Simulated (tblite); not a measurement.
# SnSiH5Cl (SMILES Cl[SiH2][SnH3]): GFN2-xTB (ddCOSMO ε = 2.0)

Aim: the vertical singlet–triplet gap of SnSiH5Cl at GFN2-xTB (ddCOSMO ε = 2.0), from 2 runs. The job is set up through a Python script.

The calculation is run with tblite 0.8.0.

7 further runs of the same task are left out: 7 set aside as unsound or not needed.

### Step 1. The system as given

The species is SnSiH5Cl (8 atoms), meant as a singlet with charge 0. As SMILES, `Cl[SiH2][SnH3]`. The shape comes from a force field and isn't a relaxed structure.

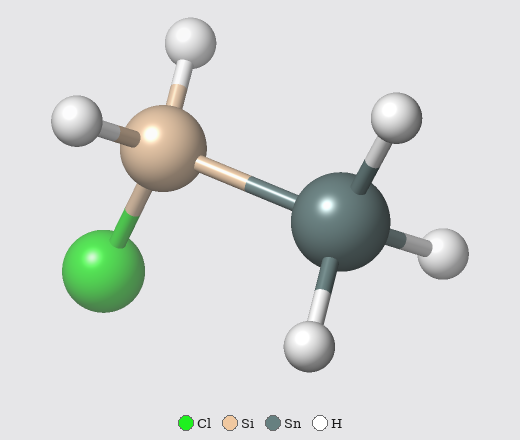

The structure, seen from a chosen angle (chlorine green, silicon light orange, tin teal, hydrogen white).

### Step 2. The polarisability at GFN2-xTB (ddCOSMO ε = 2.0)

The input, script.py:

```python
"""GFN2-xTB finite-field polarizability"""
import json
import numpy as np
from tblite.interface import Calculator
from tblite.library import ffi
from tblite.interface import symbols_to_numbers

geometry = """
Cl    -2.293300     1.340000    -0.261600
Si    -0.667600     0.375100    -1.018500
Sn     0.703400    -0.441900     0.888300
H     -1.025100    -0.756200    -1.834900
H      0.133800     1.288600    -1.864100
H     -0.214900    -1.517900     1.886600
H      2.166500    -1.283500     0.285100
H      1.289300     0.938700     1.863300
"""
lines = [l.split() for l in geometry.strip().splitlines()]
symbols = [l[0] for l in lines]
numbers = np.array(symbols_to_numbers(symbols))
positions = np.array([l[1:4] for l in lines], float) / 0.52917721

def dipole(field):
    calculator = Calculator("GFN2-xTB", numbers, positions, charge=0, uhf=0)
    calculator.set("verbosity", 0)
    calculator.set("accuracy", 0.01)
    calculator.add("spin-polarization", 1.0)
    calculator.add("ddX-solvation", 2.0, "cosmo")
    calculator.add("electric-field", ffi.new("double[3]", list(field)))
    return calculator.singlepoint()

F = 0.001  # field step, atomic units
res = dipole([0.0, 0.0, 0.0])
alpha = np.array([(dipole(F * v).get('dipole') - dipole(-F * v).get('dipole')) / (2 * F) for v in np.eye(3)])
print(f"E = {res.get('energy'):.8f} Eh")
print("polarizability tensor (bohr^3)")
for row in alpha:
    print("".join(f"{v:12.4f}" for v in row))
w = np.linalg.eigvalsh((alpha + alpha.T) / 2)
print("principal values", np.round(w, 3), " isotropic %.3f" % w.mean())
out = {k: np.asarray(res.get(k)).tolist() for k in ("energy", "gradient", "charges", "dipole", "orbital-energies", "orbital-occupations")}
out.update(symbols=symbols, positions=(positions * 0.529177210903).tolist(), alpha=alpha.tolist())
json.dump(out, open("results.json", "w"))
```

Run with:

```
$ python script.py
```

Log:

```text
E = -10.95507401 Eh
polarizability tensor (bohr^3)
    143.1200    -28.1450      3.4607
    -28.1477    111.2500     -1.7239
      3.4594     -1.7230    111.7056
principal values [ 94.837 111.4   159.838]  isotropic 122.025
```

Wall time 1.3 s (1 thread of Intel Xeon Platinum 8375C at 2.90GHz (Ice Lake), shared host).

### Step 3. The triplet, same level

The input, xtb_job.py:

```python
"""GFN2-xTB finite-field polarizability"""
import json
import numpy as np
from tblite.interface import Calculator
from tblite.library import ffi
from tblite.interface import symbols_to_numbers

geometry = """
Cl    -2.293300     1.340000    -0.261600
Si    -0.667600     0.375100    -1.018500
Sn     0.703400    -0.441900     0.888300
H     -1.025100    -0.756200    -1.834900
H      0.133800     1.288600    -1.864100
H     -0.214900    -1.517900     1.886600
H      2.166500    -1.283500     0.285100
H      1.289300     0.938700     1.863300
"""
lines = [l.split() for l in geometry.strip().splitlines()]
symbols = [l[0] for l in lines]
numbers = np.array(symbols_to_numbers(symbols))
positions = np.array([l[1:4] for l in lines], float) / 0.52917721

def dipole(field):
    tb = Calculator("GFN2-xTB", numbers, positions, charge=0, uhf=2)
    tb.set("verbosity", 0)
    tb.set("accuracy", 0.01)
    tb.add("spin-polarization", 1.0)
    tb.add("ddX-solvation", 2.0, "cosmo")
    tb.add("electric-field", ffi.new("double[3]", list(field)))
    return tb.singlepoint()

F = 0.001  # field step, atomic units
result = dipole([0.0, 0.0, 0.0])
alpha = np.array([(dipole(F * v).get('dipole') - dipole(-F * v).get('dipole')) / (2 * F) for v in np.eye(3)])
print(f"E = {result.get('energy'):.8f} Eh")
print("polarizability tensor (bohr^3)")
for row in alpha:
    print("".join(f"{v:12.4f}" for v in row))
w = np.linalg.eigvalsh((alpha + alpha.T) / 2)
print("principal values", np.round(w, 3), " isotropic %.3f" % w.mean())
out = {k: np.asarray(result.get(k)).tolist() for k in ("energy", "gradient", "charges", "dipole", "orbital-energies", "orbital-occupations")}
out.update(symbols=symbols, positions=(positions * 0.529177210903).tolist(), alpha=alpha.tolist())
json.dump(out, open("results.json", "w"))
```

Run with:

```
$ python xtb_job.py
```

Log:

```text
E = -10.80141336 Eh
polarizability tensor (bohr^3)
    173.9876    -38.7118     16.6299
    -38.7113    129.4251     -8.9122
     16.6249     -8.9101    146.1028
principal values [107.03  139.827 202.659]  isotropic 149.838
```

Run time: 1.4 s. Hardware: 1 thread of Intel Xeon Platinum 8375C at 2.90GHz (Ice Lake), shared host.

### Step 4. What came out

At GFN2-xTB (ddCOSMO ε = 2.0):

| quantity | value |
| --- | --- |
| singlet: total energy | -10.95507 Eh |
| singlet: dipole moment | 2.36 D |
| singlet: HOMO energy | -10.75 eV |
| singlet: LUMO energy | -6.29 eV |
| singlet: HOMO–LUMO gap | 4.46 eV |
| singlet: largest force on an atom | 0.841 eV/Å |
| singlet: mean static polarisability | 122.0 bohr³ |
| triplet: total energy | -10.80141 Eh |
| triplet: dipole moment | 0.95 D |
| triplet: HOMO energy (as the program lists it) | -6.54 eV |
| triplet: LUMO energy (as the program lists it) | -6.13 eV |
| triplet: largest force on an atom | 3.733 eV/Å |
| triplet: mean static polarisability | 149.8 bohr³ |
| vertical energy of the triplet above the singlet | 4.181 eV |

In words: At this shape the triplet lies 4.18 eV (96 kcal/mol) above the singlet. The largest force (singlet) is 0.84 eV/Å: the shape isn't a stationary point for this species at this level. Mulliken charges (singlet) run from -0.26 on Cl1 to +0.48 on Si2.
